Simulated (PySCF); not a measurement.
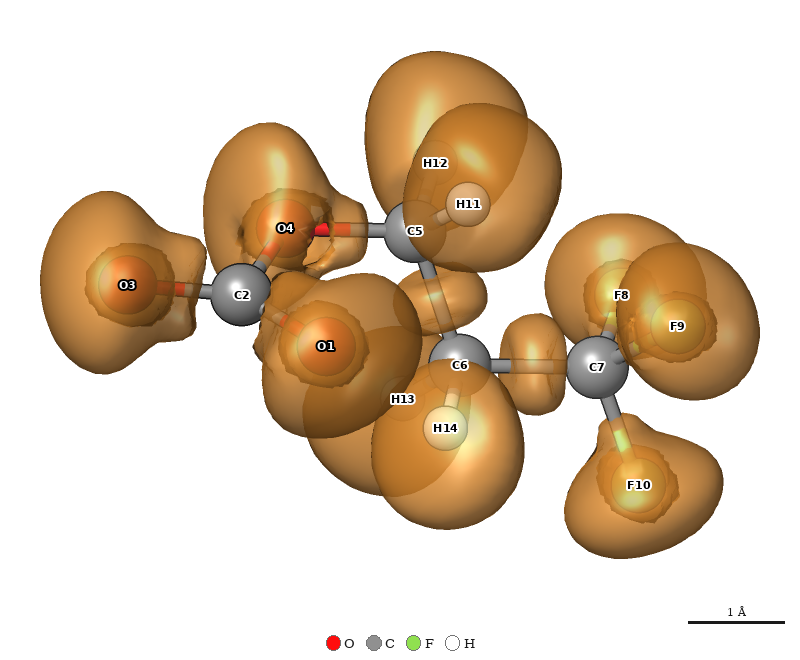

Figure. C4H4F3O3 (SMILES O=C([O-])OCCC(F)(F)F) (charge −1). Isosurface of the electron localisation function at 0.75 (orange), seen at a tilt. Only the valence region is drawn (cores and ρ < 0.01 e/Å³ removed).

Geometry: GFN2-xTB.

Theory: PBE0/pcSseg-1, SCF density, gas phase, non-relativistic (PySCF).

| atom | x (Å) | y (Å) | z (Å) |
| --- | --- | --- | --- |
| O | 1.9462 | -1.1673 | -0.8134 |
| C | 2.5119 | -0.2504 | -0.2420 |
| O | 3.6486 | -0.0637 | 0.1303 |
| O | 1.6217 | 0.9137 | 0.0979 |
| C | 0.3130 | 0.8036 | -0.3271 |
| C | -0.4694 | -0.2370 | 0.5078 |
| C | -1.9292 | -0.2602 | 0.1684 |
| F | -2.5614 | 0.9028 | 0.4485 |
| F | -2.1966 | -0.5082 | -1.1237 |
| F | -2.6144 | -1.2001 | 0.8641 |
| H | 0.2676 | 0.4937 | -1.3828 |
| H | -0.1493 | 1.7941 | -0.2174 |
| H | -0.3632 | -0.0083 | 1.5697 |
| H | -0.0262 | -1.2132 | 0.2975 |

Where are the electrons localised?

The surface consists of two regions between bonded C–C atoms (shared pairs), four regions around hydrogen nuclei, three regions on F in which the atom's valence shell and bonds are merged and three regions on O in which the atom's valence shell and bonds are merged.

Values along some short contacts:
C–O (1.21 Å): the ELF peaks at about 0.85 between the atoms: a multiple bond. C–F (1.34 Å): the ELF peaks at about 0.85 between the atoms; a shared but strongly polarised pair.

Run time: the PBE0/pcSseg-1 NMR shielding run behind this (14 atoms in its input) needed 30 s (wall time) on one thread of Arm Neoverse V2, with a peak memory of 0.82 GiB. The host was shared, so the time is rough.
